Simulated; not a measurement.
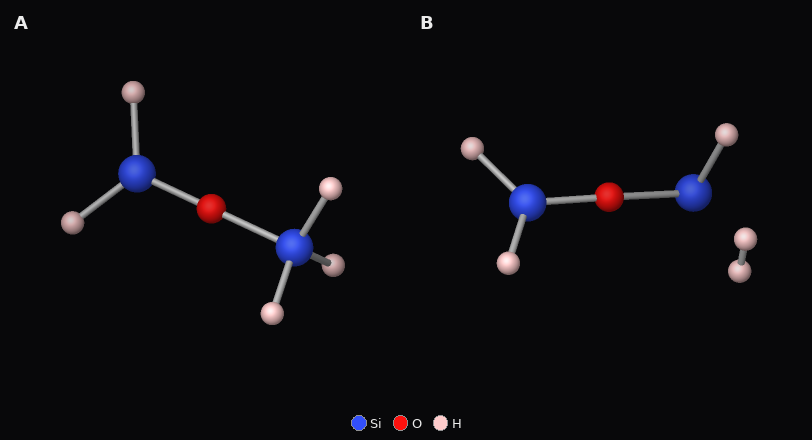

2 stationary structures of one formula. State: charge +1, singlet. Geometries: PBE0-D4/def2-TZVP. Electronic energies: RHF-CCSD(T) (frozen core)/def2-TZVPP, without zero-point energy. No frequency run is at hand to confirm each as a minimum. Each is one conformer, not always the lowest.

Rank them by energy, lowest first.

A is lowest (Cs); B lies 2.122 eV above it (C1).

Give E(B) − E(A) in eV at these levels too: B3LYP-D4/def2-TZVPP; PBE0-D4/def2-TZVPP; ωB97M-V/def2-TZVPP; r2SCAN-D4/def2-TZVPP; RHF-CCSD(T) (frozen core)/def2-TZVPP; PBE0-D4/def2-TZVP; PBE-D4/def2-TZVPP.

| level | E(B) − E(A) (eV) |
| --- | --- |
| B3LYP-D4/def2-TZVPP | +1.957 |
| PBE0-D4/def2-TZVPP | +2.013 |
| ωB97M-V/def2-TZVPP | +1.985 |
| r2SCAN-D4/def2-TZVPP | +2.062 |
| RHF-CCSD(T) (frozen core)/def2-TZVPP | +2.122 |
| PBE0-D4/def2-TZVP | +2.021 |
| PBE-D4/def2-TZVPP | +1.757 |

Time and hardware: 14 timed runs behind this (inputs of 8 atoms) took 1.9 to 32 s of wall time each (median 4.1 s), on 2 threads of Arm Neoverse V1. The hosts were shared with other jobs. The program was a development build.
